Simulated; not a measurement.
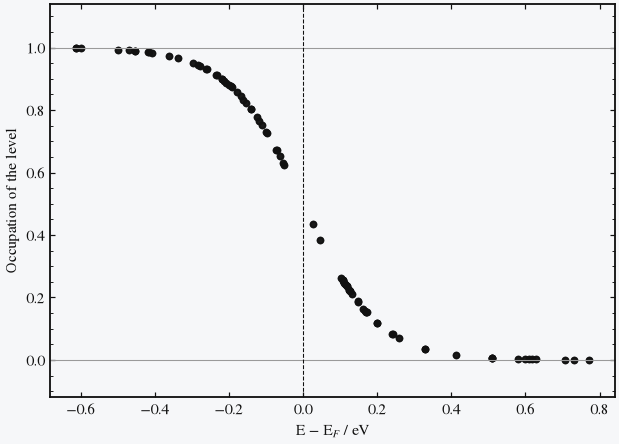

Occupations of the one-electron levels of the k mesh against their energy, from a run on BeIrO$_{3}$, space group Pm-3m, 5 atoms in the cell, with the program.

Name the smearing function and its width.

Answer. Fermi-Dirac smearing with a width of 0.1 eV. The occupations stay between 0 and 1 and have long exponential tails; the slope at the Fermi level is 1/(4 × width).

Timing: the run behind this (5 atoms in its input) took 4.2 min (wall time) on one thread of Arm Neoverse V2. The host was shared with other jobs. The program was a development build.
